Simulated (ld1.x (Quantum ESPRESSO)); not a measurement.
# Lead: generating and testing an RRKJ potential

Task: generate the file, and judge it by its errors in other configurations, its logarithmic derivatives, its ghosts and its cutoff.

Method: ld1.x (Quantum ESPRESSO) 7.5, PBEsol, scalar-relativistic.

## (1) The design

The settings as typed:

```
element                 : lead (Pb, Z = 82)
type                    : norm-conserving RRKJ (Kleinman–Bylander form)
frozen core             : [Xe] 4f14
valence charge          : 14
reference configuration : 5d10 6s2 6p2
partial waves           : 6p (bound): rc 1.95 bohr; 5d (bound): rc 1.35 bohr; 6s (bound): rc 2.15 bohr
local potential         : the s channel
core correction         : not asked for
```

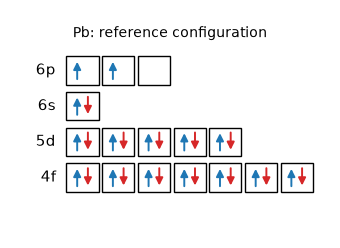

The outer shells as boxes. The arrows follow Hund's rule for the drawing; the calculation itself is spin-unpolarised.

## (2) Generation

Pb.in reads:

```
 &input
   title='Pb', zed=82., rel=1, dft='PBESOL', iswitch=3,
   config='[Xe] 4f14 5d10 6s2 6p2',
   nld=3, rlderiv=2.35, eminld=-4.0, emaxld=5.0, deld=0.02
 /
 &inputp
   pseudotype=2, tm=.false., rho0=0.005, lloc=0,
   nlcc=.false.,
   file_pseudopw='Pb.UPF', file_wfcaegen='ae.wfc', file_wfcncgen='nc.wfc', file_beta='beta', file_chi='chi'
 /
3
6P  2  1   2.00   0.00  1.95  1.95  0.0
5D  3  2  10.00   0.00  1.35  1.35  0.0
6S  1  0   2.00   0.00  2.15  2.15  0.0
 &test
   configts(1)='5d10 6s2 6p2'
 /
```

On the command line:

```console
ld1.x < Pb.in > Pb.out
```

What the program wrote to Pb.out (without the banner and most projector matrices):

```text
     Program LD1 v.7.5
     --------------------------- All-electron run ----------------------------

     Pb
     scalar relativistic calculation

     atomic number is 82.00
     dft =PBESOL   lsd =0 sic =0 latt =0  beta=0.20 tr2=1.0E-14
     Exchange-correlation= PBESOL
                           (   1   4  10   8   0   0   0)
     mesh =1281 r(mesh) =  98.81810 a.u. xmin = -7.00 dx = 0.01250
     1 Ry =  13.60569312 eV, c = 137.03599908

     n l     nl                  e(Ry)          e(Ha)          e(eV)
     1 0     1S 1( 2.00)     -6475.8398     -3237.9199    -88108.2894
     2 0     2S 1( 2.00)     -1158.2906      -579.1453    -15759.3463
     2 1     2P 1( 6.00)      -993.4785      -496.7393    -13516.9642
     3 0     3S 1( 2.00)      -278.0358      -139.0179     -3782.8705
     3 1     3P 1( 6.00)      -230.7929      -115.3964     -3140.0971
     4 0     4S 1( 2.00)       -62.9210       -31.4605      -856.0843
     4 1     4P 1( 6.00)       -47.4412       -23.7206      -645.4706
     3 2     3D 1(10.00)      -182.6366       -91.3183     -2484.8977
     5 0     5S 1( 2.00)       -10.5977        -5.2989      -144.1891
     5 1     5P 1( 6.00)        -6.3071        -3.1535       -85.8118
     4 2     4D 1(10.00)       -29.5398       -14.7699      -401.9099
     4 3     4F 1(14.00)        -9.7707        -4.8854      -132.9376
     5 2     5D 1(10.00)        -1.5553        -0.7777       -21.1611
     6 0     6S 1( 2.00)        -0.8890        -0.4445       -12.0953
     6 1     6P 1( 2.00)        -0.2584        -0.1292        -3.5161

     final scf error:  4.7E-15 reached in  25 iterations

     Etot =  -41752.642117 Ry,  -20876.321058 Ha, -568073.635715 eV

     Ekin =   47205.166337 Ry,   23602.583169 Ha,  642259.007003 eV
     Encl = -104274.700598 Ry,  -52137.350299 Ha,-1418729.576833 eV
     Eh   =   16078.524406 Ry,    8039.262203 Ha,  218759.468933 eV
     Exc  =    -761.632261 Ry,    -380.816131 Ha,  -10362.534819 eV

     normalization and overlap integrals

     s(1S/1S) =  1.000000  <r> =   0.0160  <r2> =    0.0004  r(max) =   0.0099
     s(2S/2S) =  1.000000  <r> =   0.0676  <r2> =    0.0054  r(max) =   0.0575
     s(2P/2P) =  1.000000  <r> =   0.0614  <r2> =    0.0046  r(max) =   0.0476
     s(3S/3S) =  1.000000  <r> =   0.1746  <r2> =    0.0349  r(max) =   0.1622
     s(3P/3P) =  1.000000  <r> =   0.1765  <r2> =    0.0361  r(max) =   0.1622
     s(4S/4S) =  1.000000  <r> =   0.3843  <r2> =    0.1666  r(max) =   0.3609
     s(4P/4P) =  1.000000  <r> =   0.4101  <r2> =    0.1911  r(max) =   0.3842
     s(3D/3D) =  1.000000  <r> =   0.1600  <r2> =    0.0299  r(max) =   0.1311
     s(5S/5S) =  1.000000  <r> =   0.8531  <r2> =    0.8155  r(max) =   0.7932
     s(5P/5P) =  1.000000  <r> =   0.9769  <r2> =    1.0767  r(max) =   0.8766
     s(4D/4D) =  1.000000  <r> =   0.4311  <r2> =    0.2145  r(max) =   0.3890
     s(4F/4F) =  1.000000  <r> =   0.4539  <r2> =    0.2467  r(max) =   0.3476
     s(5D/5D) =  1.000000  <r> =   1.3058  <r2> =    1.9891  r(max) =   1.0707
     s(6S/6S) =  1.000000  <r> =   2.3081  <r2> =    6.0559  r(max) =   1.9509
     s(6P/6P) =  1.000000  <r> =   3.3518  <r2> =   13.1304  r(max) =   2.6334

     ------------------------ End of All-electron run ------------------------

     --------------------- Generating NC pseudopotential ---------------------

      Generating local pot.: lloc=0, matching radius rcloc =   2.1500

      Wfc   6P  rcut= 1.951  Estimated cut-off energy=       44.17 Ry
      This function has    0 nodes for 0 < r <    1.951

      Wfc   5D  rcut= 1.341  Estimated cut-off energy=      129.74 Ry
      This function has    0 nodes for 0 < r <    1.341

     ------------------- End of pseudopotential generation -------------------

     [... the all-electron block is printed once more ...]


     Computing logarithmic derivative in   2.33859
     Message from routine run_pseudo:
     Warning: convergence not achieved
     Computing logarithmic derivative in   2.33859
     Computing the partial wave expansion
       no projector for channel:   0
     R is outside the sphere for l=    1 j= 0.00
     R is outside the sphere for l=    2 j= 0.00

     ---------------------- Testing the pseudopotential ----------------------

     Pb
     scalar relativistic calculation

     atomic number is 82.00   valence charge is 14.00
     dft =PBESOL   lsd =0 sic =0 latt =0  beta=0.20 tr2=1.0E-14
     mesh =1281 r(mesh) =  98.81810 xmin = -7.00 dx = 0.01250

     n l     nl             e AE (Ry)        e PS (Ry)    De AE-PS (Ry)
     3 2     5D   1(10.00)       -1.55531       -1.55531        0.00000
     1 0     6S   1( 2.00)       -0.88899       -0.88899        0.00000
     2 1     6P   1( 2.00)       -0.25843       -0.25843       -0.00000

     eps = 1.5E-10  iter =201

     Etot =  -41752.642117 Ry,  -20876.321058 Ha, -568073.635715 eV
     Etotps =  -119.543586 Ry,     -59.771793 Ha,   -1626.473343 eV

     Ekin =      71.180233 Ry,      35.590117 Ha,     968.456410 eV
     Encl =    -197.669251 Ry,     -98.834625 Ha,   -2689.427167 eV
     Ehrt =     106.098260 Ry,      53.049130 Ha,    1443.540361 eV
     Ecxc =     -14.362434 Ry,      -7.181217 Ha,    -195.410873 eV
     Epseu=     -84.790394 Ry,     -42.395197 Ha,   -1153.632074 eV

     ---------------------- End of pseudopotential test ----------------------
```

Wall time 3.1 s (1 thread of Neoverse-V2, shared host). (Generation and the later configuration tests together.)

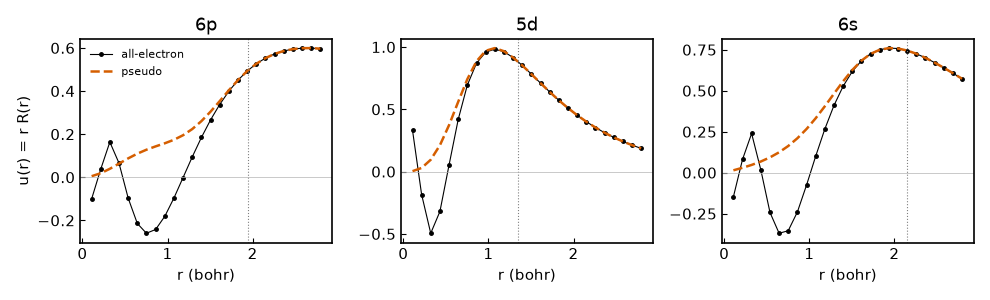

Bound waves of the atom and their pseudo partners (6p, 5d, 6s), with the matching radii dotted. The curves join 26 sampled radii, too few to resolve the innermost nodes.

## (3) Configuration tests

Pb.test.in reads:

```
 &input
   title='Pb', zed=82., rel=1, dft='PBESOL', iswitch=2,
   config='[Xe] 4f14 5d10 6s2 6p2'
 /
 &test
   file_pseudo='Pb.UPF', nconf=8,
   configts(1)='5d10 6s2 6p2',
   configts(2)='5d10 6s2 6p1',
   configts(3)='5d10 6s2 6p0',
   configts(4)='5d10 6s1 6p0',
   configts(5)='5d10 6s0 6p0',
   configts(6)='5d9 6s2 6p2',
   configts(7)='5d10 6s2 6p2.3',
   configts(8)='5d10 6s2 6p1.5'
 /
```

On the command line:

```console
ld1.x < Pb.test.in > Pb.test.out
```

Pb.test.out, the pseudopotential blocks, each with the warnings that came before it:

```text
     Warning: convergence not achieved
     ---------------------- Testing the pseudopotential ----------------------

     Pb
     scalar relativistic calculation

     atomic number is 82.00   valence charge is 14.00
     dft =PBESOL   lsd =0 sic =0 latt =0  beta=0.20 tr2=1.0E-14
     mesh =1281 r(mesh) =  98.81810 xmin = -7.00 dx = 0.01250

     n l     nl             e AE (Ry)        e PS (Ry)    De AE-PS (Ry)
     3 2     5D   1(10.00)       -1.55531       -1.55531        0.00000
     1 0     6S   1( 2.00)       -0.88899       -0.88899        0.00000
     2 1     6P   1( 2.00)       -0.25843       -0.25843       -0.00000

     eps = 6.0E-10  iter =201

     Etot =  -41752.642117 Ry,  -20876.321058 Ha, -568073.635714 eV
     Etotps =  -119.543586 Ry,     -59.771793 Ha,   -1626.473343 eV

     Ekin =      71.180233 Ry,      35.590117 Ha,     968.456411 eV
     Encl =    -197.669251 Ry,     -98.834625 Ha,   -2689.427167 eV
     Ehrt =     106.098260 Ry,      53.049130 Ha,    1443.540361 eV
     Ecxc =     -14.362434 Ry,      -7.181217 Ha,    -195.410873 eV
     Epseu=     -84.790394 Ry,     -42.395197 Ha,   -1153.632074 eV

     ---------------------- End of pseudopotential test ----------------------

     Warning: convergence not achieved
     ---------------------- Testing the pseudopotential ----------------------

     Pb
     scalar relativistic calculation

     atomic number is 82.00   valence charge is 14.00
     dft =PBESOL   lsd =0 sic =0 latt =0  beta=0.20 tr2=1.0E-14
     mesh =1281 r(mesh) =  98.81810 xmin = -7.00 dx = 0.01250

     n l     nl             e AE (Ry)        e PS (Ry)    De AE-PS (Ry)
     3 2     5D   1(10.00)       -2.12137       -2.11939       -0.00198
     1 0     6S   1( 2.00)       -1.41923       -1.41901       -0.00022
     2 1     6P   1( 1.00)       -0.72590       -0.72587       -0.00003

     eps = 1.5E-11  iter =201

     Etot =  -41752.157179 Ry,  -20876.078590 Ha, -568067.037802 eV
     Etotps =  -119.058460 Ry,     -59.529230 Ha,   -1619.872865 eV
     dEtot_ae =       0.484938 Ry
     dEtot_ps =       0.485126 Ry,   Delta E=      -0.000189 Ry

     Ekin =      71.071189 Ry,      35.535594 Ha,     966.972783 eV
     Encl =    -189.635442 Ry,     -94.817721 Ha,   -2580.121634 eV
     Ehrt =      98.577559 Ry,      49.288779 Ha,    1341.216014 eV
     Ecxc =     -13.972055 Ry,      -6.986027 Ha,    -190.099490 eV
     Epseu=     -85.099710 Ry,     -42.549855 Ha,   -1157.840538 eV

     ---------------------- End of pseudopotential test ----------------------

     Warning: convergence not achieved
     ---------------------- Testing the pseudopotential ----------------------

     Pb
     scalar relativistic calculation

     atomic number is 82.00   valence charge is 14.00
     dft =PBESOL   lsd =0 sic =0 latt =0  beta=0.20 tr2=1.0E-14
     mesh =1281 r(mesh) =  98.81810 xmin = -7.00 dx = 0.01250

     n l     nl             e AE (Ry)        e PS (Ry)    De AE-PS (Ry)
     3 2     5D   1(10.00)       -2.78377       -2.77974       -0.00403
     1 0     6S   1( 2.00)       -2.02284       -2.02279       -0.00005
     2 1     6P   1( 0.00)       -1.26054       -1.26095        0.00041

     eps = 4.6E-10  iter =201

     Etot =  -41751.168859 Ry,  -20875.584430 Ha, -568053.591022 eV
     Etotps =  -118.069540 Ry,     -59.034770 Ha,   -1606.417935 eV
     dEtot_ae =       1.473258 Ry
     dEtot_ps =       1.474045 Ry,   Delta E=      -0.000788 Ry

     Ekin =      70.951829 Ry,      35.475915 Ha,     965.348814 eV
     Encl =    -180.145587 Ry,     -90.072794 Ha,   -2451.005581 eV
     Ehrt =      90.357493 Ry,      45.178746 Ha,    1229.376317 eV
     Ecxc =     -13.517562 Ry,      -6.758781 Ha,    -183.915795 eV
     Epseu=     -85.715713 Ry,     -42.857857 Ha,   -1166.221690 eV

     ---------------------- End of pseudopotential test ----------------------

     Warning: convergence not achieved
     ---------------------- Testing the pseudopotential ----------------------

     Pb
     scalar relativistic calculation

     atomic number is 82.00   valence charge is 14.00
     dft =PBESOL   lsd =0 sic =0 latt =0  beta=0.20 tr2=1.0E-14
     mesh =1281 r(mesh) =  98.81810 xmin = -7.00 dx = 0.01250

     n l     nl             e AE (Ry)        e PS (Ry)    De AE-PS (Ry)
     3 2     5D   1(10.00)       -3.63577       -3.62996       -0.00580  !
     1 0     6S   1( 1.00)       -2.75912       -2.75893       -0.00018
     2 1     6P   1( 0.00)       -1.91227       -1.91348        0.00121

     eps = 8.8E-11  iter =201

     Etot =  -41748.781689 Ry,  -20874.390844 Ha, -568021.111919 eV
     Etotps =  -115.681564 Ry,     -57.840782 Ha,   -1573.927856 eV
     dEtot_ae =       3.860428 Ry
     dEtot_ps =       3.862022 Ry,   Delta E=      -0.001594 Ry

     Ekin =      71.479176 Ry,      35.739588 Ha,     972.523727 eV
     Encl =    -167.762401 Ry,     -83.881201 Ha,   -2282.523752 eV
     Ehrt =      80.532771 Ry,      40.266386 Ha,    1095.704171 eV
     Ecxc =     -12.827686 Ry,      -6.413843 Ha,    -174.529562 eV
     Epseu=     -87.103423 Ry,     -43.551711 Ha,   -1185.102440 eV

     ---------------------- End of pseudopotential test ----------------------

     ---------------------- Testing the pseudopotential ----------------------

     Pb
     scalar relativistic calculation

     atomic number is 82.00   valence charge is 14.00
     dft =PBESOL   lsd =0 sic =0 latt =0  beta=0.20 tr2=1.0E-14
     mesh =1281 r(mesh) =  98.81810 xmin = -7.00 dx = 0.01250

     n l     nl             e AE (Ry)        e PS (Ry)    De AE-PS (Ry)
     3 2     5D   1(10.00)       -4.53404       -4.52734       -0.00671  !
     1 0     6S   1( 0.00)       -3.52723       -3.52614       -0.00109
     2 1     6P   1( 0.00)       -2.59903       -2.60147        0.00245

     eps = 2.1E-15  iter =  9

     Etot =  -41745.642057 Ry,  -20872.821029 Ha, -567978.395052 eV
     Etotps =  -112.541337 Ry,     -56.270668 Ha,   -1531.202890 eV
     dEtot_ae =       7.000060 Ry
     dEtot_ps =       7.002249 Ry,   Delta E=      -0.002190 Ry

     Ekin =      72.042276 Ry,      36.021138 Ha,     980.185102 eV
     Encl =    -154.707916 Ry,     -77.353958 Ha,   -2104.908424 eV
     Ehrt =      70.955031 Ry,      35.477515 Ha,     965.392372 eV
     Ecxc =     -12.129749 Ry,      -6.064875 Ha,    -165.033649 eV
     Epseu=     -88.700978 Ry,     -44.350489 Ha,   -1206.838290 eV

     ---------------------- End of pseudopotential test ----------------------

     Warning: convergence not achieved
     ---------------------- Testing the pseudopotential ----------------------

     Pb
     scalar relativistic calculation

     atomic number is 82.00   valence charge is 14.00
     dft =PBESOL   lsd =0 sic =0 latt =0  beta=0.20 tr2=1.0E-14
     mesh =1281 r(mesh) =  98.81810 xmin = -7.00 dx = 0.01250

     n l     nl             e AE (Ry)        e PS (Ry)    De AE-PS (Ry)
     3 2     5D   1( 9.00)       -2.46242       -2.47404        0.01162  !
     1 0     6S   1( 2.00)       -1.59052       -1.58760       -0.00292
     2 1     6P   1( 2.00)       -0.83435       -0.83193       -0.00243

     eps = 1.3E-09  iter =201

     Etot =  -41750.645999 Ry,  -20875.323000 Ha, -568046.477151 eV
     Etotps =  -117.540717 Ry,     -58.770358 Ha,   -1599.222919 eV
     dEtot_ae =       1.996118 Ry
     dEtot_ps =       2.002869 Ry,   Delta E=      -0.006752 Ry

     Ekin =      67.263728 Ry,      33.631864 Ha,     915.169640 eV
     Encl =    -186.550651 Ry,     -93.275325 Ha,   -2538.150903 eV
     Ehrt =      94.540073 Ry,      47.270036 Ha,    1286.283219 eV
     Ecxc =     -13.405030 Ry,      -6.702515 Ha,    -182.384731 eV
     Epseu=     -79.388836 Ry,     -39.694418 Ha,   -1080.140145 eV

     ---------------------- End of pseudopotential test ----------------------

     ---------------------- Testing the pseudopotential ----------------------

     Pb
     scalar relativistic calculation

     atomic number is 82.00   valence charge is 14.00
     dft =PBESOL   lsd =0 sic =0 latt =0  beta=0.20 tr2=1.0E-14
     mesh =1281 r(mesh) =  98.81810 xmin = -7.00 dx = 0.01250

     n l     nl             e AE (Ry)        e PS (Ry)    De AE-PS (Ry)
     3 2     5D   1(10.00)       -1.41224       -1.41264        0.00040
     1 0     6S   1( 2.00)       -0.75180       -0.75187        0.00007
     2 1     6P   1( 2.30)       -0.13758       -0.13760        0.00002

     eps = 8.1E-15  iter =161

     Etot =  -41752.701204 Ry,  -20876.350602 Ha, -568074.439640 eV
     Etotps =  -119.602705 Ry,     -59.801353 Ha,   -1627.277706 eV
     dEtot_ae =      -0.059087 Ry
     dEtot_ps =      -0.059120 Ry,   Delta E=       0.000032 Ry

     Ekin =      71.204035 Ry,      35.602017 Ha,     968.780244 eV
     Encl =    -199.686763 Ry,     -99.843381 Ha,   -2716.876815 eV
     Ehrt =     108.089494 Ry,      54.044747 Ha,    1470.632488 eV
     Ecxc =     -14.457981 Ry,      -7.228990 Ha,    -196.710848 eV
     Epseu=     -84.751491 Ry,     -42.375745 Ha,   -1153.102774 eV

     ---------------------- End of pseudopotential test ----------------------

     Warning: convergence not achieved
     ---------------------- Testing the pseudopotential ----------------------

     Pb
     scalar relativistic calculation

     atomic number is 82.00   valence charge is 14.00
     dft =PBESOL   lsd =0 sic =0 latt =0  beta=0.20 tr2=1.0E-14
     mesh =1281 r(mesh) =  98.81810 xmin = -7.00 dx = 0.01250

     n l     nl             e AE (Ry)        e PS (Ry)    De AE-PS (Ry)
     3 2     5D   1(10.00)       -1.82369       -1.82279       -0.00090
     1 0     6S   1( 2.00)       -1.14247       -1.14234       -0.00013
     2 1     6P   1( 1.50)       -0.48168       -0.48164       -0.00004

     eps = 6.5E-10  iter =201

     Etot =  -41752.458166 Ry,  -20876.229083 Ha, -568071.132937 eV
     Etotps =  -119.359570 Ry,     -59.679785 Ha,   -1623.969675 eV
     dEtot_ae =       0.183951 Ry
     dEtot_ps =       0.184016 Ry,   Delta E=      -0.000065 Ry

     Ekin =      71.129600 Ry,      35.564800 Ha,     967.767514 eV
     Encl =    -193.869728 Ry,     -96.934864 Ha,   -2637.732025 eV
     Ehrt =     102.467945 Ry,      51.233973 Ha,    1394.147421 eV
     Ecxc =     -14.178432 Ry,      -7.089216 Ha,    -192.907390 eV
     Epseu=     -84.908956 Ry,     -42.454478 Ha,   -1155.245195 eV

     ---------------------- End of pseudopotential test ----------------------
```

Energies count from the reference configuration 5d10 6s2 6p2; the error is all-electron less pseudo. A star marks tests that logged a warning.

| valence configuration | charge | ΔE all-electron (eV) | error AE − PS (meV) |
| --- | --- | --- | --- |
| 5d10 6s2 6p1 * | +1 | 6.598 | -2.6 |
| 5d10 6s2 6p0 * | +2 | 20.045 | -11 |
| 5d10 6s1 6p0 * | +3 | 52.524 | -22 |
| 5d10 6s0 6p0 | +4 | 95.241 | -30 |
| 5d9 6s2 6p2 * | +1 | 27.159 | -92 |
| 5d10 6s2 6p2.3 | -0.3 | -0.804 | +0.4 |
| 5d10 6s2 6p1.5 * | +0.5 | 2.503 | -0.9 |

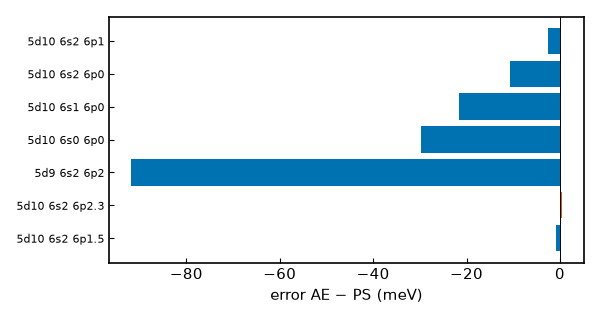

Error of the potential in each test configuration.

## (4) Logarithmic derivatives

Taken from the files of the generation run. The phase is arctan(r·u′/u) with u = r·R, unwrapped, with energies in Ry. A pole is an energy at which the radial function vanishes at the test radius. The pseudo phase is shifted by a multiple of π to meet the all-electron one at the reference energy. Levels narrower than the energy grid can be missing from the poles. The last column is the largest difference on the grid between −1 and +1 Ry.

```tsv
channel	radius (bohr)	reference (Ry)	poles AE	poles PS	window around the reference with phases within 0.05 rad (Ry)	largest difference near zero (rad)
s	2.34	-0.89	1.40	1.29	below 3.3	0.007
p	2.34	-0.26	3.56	3.02	below 3.6	0.022
d	2.34	-1.56	-1.25	-1.24	below 1.0	0.037
```

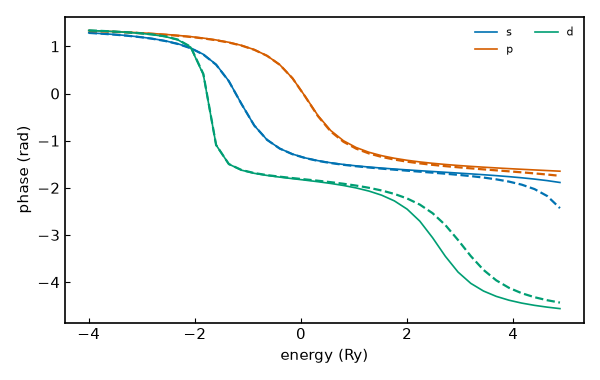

Phases by channel: all-electron solid, pseudo dashed.

## (5) Cutoff and ghost test in a Bessel basis

A separate test, outside the generator: the pseudo-atom's Hamiltonian at the reference potential is diagonalised in spherical Bessel functions j_l(qr) that vanish at 20 bohr, with q² up to the cutoff.

All-electron valence levels (Ry): 6p -0.2584, 5d -1.5553, 6s -0.8890. The lowest levels of each channel (Ry) by cutoff; the last column sums, over occupied levels, occupation times the distance from the level at 400 Ry. A positive value at high cutoff is not a bound level.

```
cutoff (Ry)     p #1     d #1     s #1    f #1  Σ f·Δε (mRy)
          8  -0.2170  -0.0592  -0.8668  0.1039       15088.9
         15  -0.2333  -0.4732  -0.8786  0.1039       10893.1
         30  -0.2579  -1.4319  -0.8885  0.1039        1237.7
         45  -0.2584  -1.5421  -0.8888  0.1039         133.6
         60  -0.2584  -1.5445  -0.8890  0.1039         109.3
         90  -0.2585  -1.5545  -0.8890  0.1039           9.4
        140  -0.2585  -1.5553  -0.8890  0.1039           1.1
        160  -0.2585  -1.5554  -0.8890  0.1039           0.5
        200  -0.2585  -1.5554  -0.8890  0.1039           0.3
        400  -0.2585  -1.5554  -0.8890  0.1039           0.0
```

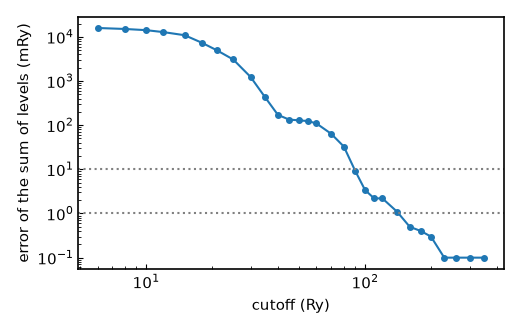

Occupation-weighted error of the valence levels against the cutoff; the dotted lines mark 10 and 1 mRy.

The sum stays within 10 mRy from 90 Ry and within 1 mRy from 160 Ry. The sum leaves out empty levels, which can need more. Ghost test: no level below the all-electron spectrum of its channel (p, d, s, f tested).

## (6) What came out

```
                                                quantity                                                     value
               cutoffs for 10 and 1 mRy, occupied levels                                          90 Ry and 160 Ry
                                            bound ghosts                                                none found
                            largest test error (AE − PS)  -92 meV, for 5d9 6s2 6p2 (one of 6 tests with a warning)
largest phase difference near zero energy, channels read                                                 0.037 rad
```

In words: By total energies transferability is fair: the largest error is 92 meV on 27.2 eV, for 5d9 6s2 6p2. It counts as hard, with 90 Ry needed at the looser tolerance. The slowest occupied level is 5d: taken alone it needs 90 Ry to come within 1 mRy, against 30 Ry for 6s. The Bessel-basis test finds no level below the valence levels. Of the channels read, d scatters worst near zero energy, by up to 0.04 rad. These are tests on the free atom; a crystal test is still owed.
